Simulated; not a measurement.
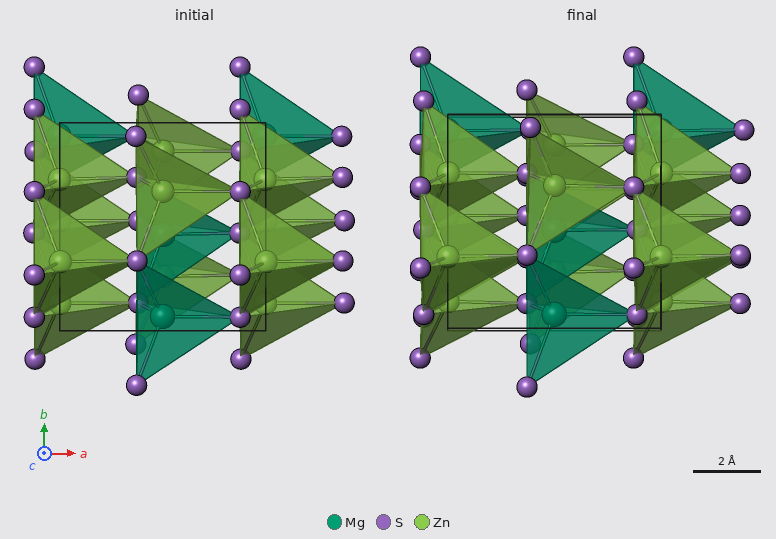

The structure of a crystal of Mg3Zn7S10 (a generated structure, set up in P1) (coarse preliminary run) before (left) and after (right) a relaxation, at one scale.

Style: polyhedral. Shown: the cell of the calculation, along the c axis.

Case: elements placed on the wurtzite lattice with unlike neighbours.

Computed with an electronic-structure code, DFT PBE, scalar-relativistic, plane waves, PAW.

Input
```yaml
crystal:
  lattice:
    - [0.0, 0.0, 6.15598542]
    - [0.0, 6.58177746, 0.0]
    - [-9.4999775, -3.29088873, 0.0]
  atoms:
    - { symbol: Mg, position: [0.9952689099, 0.9364782355, 0.1994045183] }
    - { symbol: Mg, position: [0.5008964279, 0.4630150339, 0.6015764473] }
    - { symbol: Mg, position: [0.4993637105, 0.0686516427, 0.8005467471] }
    - { symbol: S, position: [0.3734486603, 0.737392437, 0.8030519054] }
    - { symbol: S, position: [0.3828789281, 0.5289682725, 0.3991426712] }
    - { symbol: S, position: [0.3820561869, 0.1332535079, 0.5977955361] }
    - { symbol: S, position: [0.3754748123, 0.3353697232, 0.9995248676] }
    - { symbol: S, position: [0.3696668817, 0.934932902, 0.2000565643] }
    - { symbol: S, position: [0.8741245768, 0.4698063779, 0.5997599181] }
    - { symbol: S, position: [0.8761531044, 0.2678777, 0.2028399134] }
    - { symbol: S, position: [0.8800978853, 0.8632553919, 0.3956491803] }
    - { symbol: S, position: [0.8764346501, 0.064660562, 0.8030972946] }
    - { symbol: S, position: [0.8766945712, 0.6689854939, 0.0034284677] }
    - { symbol: Zn, position: [0.9978748471, 0.7279734754, 0.8014417122] }
    - { symbol: Zn, position: [0.0007959031, 0.5288828436, 0.3959152823] }
    - { symbol: Zn, position: [8.32683e-05, 0.1317052764, 0.6009842543] }
    - { symbol: Zn, position: [0.0027831475, 0.3321618712, 0.9974148454] }
    - { symbol: Zn, position: [0.5030369071, 0.261202321, 0.2011573391] }
    - { symbol: Zn, position: [0.5021486078, 0.8630869745, 0.3999587213] }
    - { symbol: Zn, position: [0.5012171339, 0.6704377528, 0.9996744105] }
  symmetry: { detect: false }
basis:
  ecutwfc: 420
kpoints:
  mp_grid: { grid: [2, 2, 1], shift: [0.5, 0.5, 0.0] }
hamiltonian:
  xc: pbe
scf:
  occupations: { method: gaussian, width: 0.1 }
  lower_state_search: "off"
output:
  forces: true
  stress: true
  eigenvalues: true
relax:
  adjacent_minimum: "off"
  f_tol: 0.04
  max_steps: 50
  cell: { stress_tol: 0.3 }
```

Command:
```bash
dft run input.yaml --threads 4 --pin off --max-ram 9216MiB --backend cpu --events-out ev --progress --plain --runs-dir out
```

Describe what moved and what it gained.

The energy falls by 60.0 meV per atom in 2 accepted moves (3 points after the start). The largest force component goes from 1.1 to 0.037 eV/Å. The pressure goes from 7.19 to −0.14 GPa. At 1 point the geometry stayed and the basis and grid were re-selected for the new cell (energy shift of 0.6 meV per atom at most each time). S11 moves most relative to the cell: 0.13 Å along [−2 1 3]. By element the largest moves are S 0.13 Å, Zn 0.07 Å, Mg 0.05 Å. The volume changes by +9.6 %, with a 6.156 → 6.380 Å (+3.6 %), b 6.582 → 6.745 Å (+2.5 %), c 10.054 → 10.321 Å (+2.7 %), α 109.1° → 108.3°. Among the contacts that change: Mg1–S13 2.290 → 2.470 Å, Mg2–S9 2.298 → 2.474 Å, Mg1–S10 2.291 → 2.463 Å, Mg1–S8 2.305 → 2.476 Å. Bond angles that change, for instance: Mg1–S11–Zn15 111.6° → 106.5°, Zn14–S13–Zn20 107.8° → 112.4°, Zn18–S8–Zn20 108.2° → 112.8°. The space group stays P1 (No. 1). The run took 21 s on 4 threads of Arm Neoverse V1, with other jobs on the host, peak memory 0.79 GiB.
